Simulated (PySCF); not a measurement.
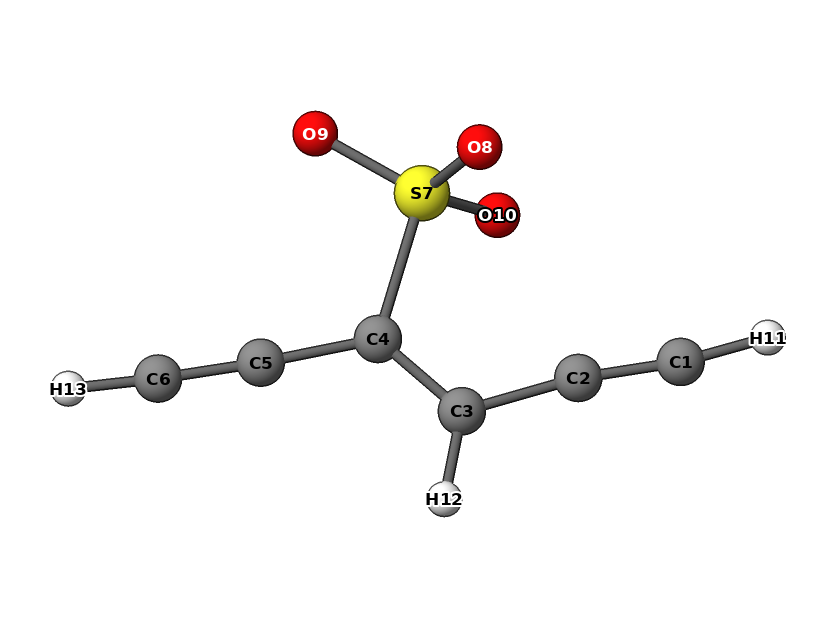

The questions are on isotropic NMR shieldings of the C atoms. The species has charge −1 and is a spin singlet. Geometry: an end point of a reaction path computed with GFN2-xTB. Properties computed with GIAO PBE0/pcSseg-1 NMR shielding, non-relativistic, gas phase (PySCF 2.14.0).

List the isotropic NMR shieldings of the C atoms.

| atom | σ (ppm) |
| --- | --- |
| C1 | 83.4 |
| C2 | 97.5 |
| C3 | 66.7 |
| C4 | 18.1 |
| C5 | 98.6 |
| C6 | 85.9 |

The PBE0/pcSseg-1 NMR shielding run behind this (13 atoms in its input) needed 26 s of wall time on one thread of Intel Xeon Platinum 8488C, with a peak memory of 0.93 GiB. The host was shared, so the time is rough.
